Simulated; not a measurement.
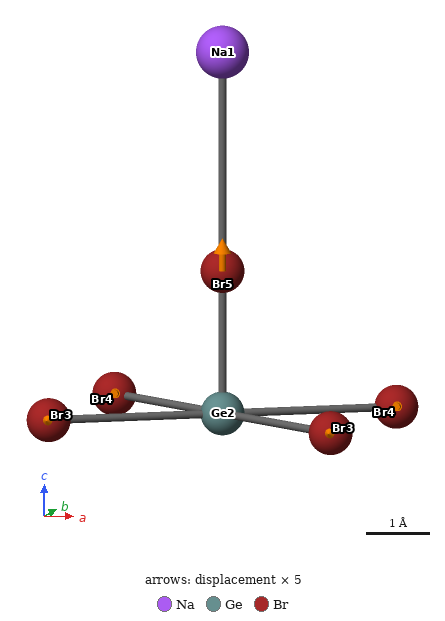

This is a relaxation of crystalline NaGeBr5 (built on the AlCrF5-71 type type). The starting structure is drawn; orange arrows show the displacements (the part carried along by the change of the cell is left out), magnified 5 times.

Style: ball-and-stick. Shown: the atoms within 4.2 Å of the atom that moves most (axes of the conventional cell (2 times the calculation's cell)), slightly off an axis. Lengths and directions refer to the drawn axes.

The calculation used an electronic-structure code, DFT, r2SCAN+rVV10, plane waves, PAW. Settings: plane-wave cutoff 500 eV; k-point mesh 6 × 6 × 6; occupations fermi dirac; smearing width 0.03 eV; no spin polarisation; cell and atoms relaxed; force threshold 0.01 eV/Å; at most 120 steps.

Atoms of which element are displaced furthest, and by how much?

Bromine: up to 0.11 Å, against 0.00 Å for germanium.

What happened in the run?

Over 4 accepted moves (5 points after the start) the energy falls by 4.1 meV per atom. The largest force component goes from 0.12 to 0.002 eV/Å. Pressure: −0.28 GPa at the start and −0.01 GPa at the end. The SCF was repeated once at an unchanged geometry on a basis and grid sized afresh for the cell, which shifted the energy by 0.3 meV per atom at most. The largest moves relative to the cell, 0.11 Å, are those of Br5 and Br6. Br5 goes along +c. Ge and Na stay in place. The volume changes by −5.8 %, with a 4.777 → 4.779 Å (0.0 %), b 9.194 → 9.111 Å (−0.9 %), c 11.702 → 11.125 Å (−4.9 %). Some distances before and after: Na1–Br5 3.544 → 3.263 Å, Ge2–Br5 2.307 → 2.300 Å, Ge2–Br3 2.899 → 2.906 Å. The space group stays Immm (No. 71). The run took 100 s on 4 threads of Arm Neoverse V2 (shared host), peak memory 2 GiB.
